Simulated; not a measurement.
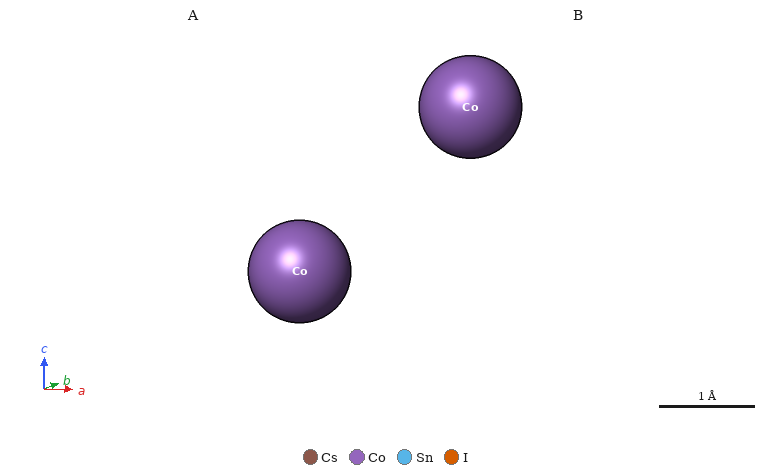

Two geometries of a defect cell of composition Cs7CoSn8I24, drawn at one scale. One is the start of a relaxation, the other its converged end. The picture is a ball-and-stick view of the atoms within 4.2 Å of the atom that moves most (axes of the cell of the calculation (origin shifted)), seen slightly off an axis.

These are results of DFT, PBEsol, PAW, plane waves, not measurements. Settings: plane-wave cutoff 420 eV; k-point mesh 1 × 1 × 1; mesh shifted by (0.25, 0.25, 0.25); collinear spin; atoms relaxed in a fixed cell; force threshold 0.03 eV/Å; at most 80 steps.

Q: Which of the two is the end point?

A: Structure B is the relaxed one. Over 25 geometry steps the energy falls by 3.652 eV per cell of the calculation. Largest force component: 0.23 eV/Å at the start, 0.027 eV/Å at the end. The Co atom moves most: 3.10 Å along [−1 −1 1]. By element the largest moves are Co 3.10 Å, I 0.84 Å, Cs 0.50 Å, Sn 0.31 Å. The cell stays as it was. The run took 64 s on 1 × NVIDIA GB200 with 8 threads of Arm Neoverse-V2, peak memory 2.9 GiB.
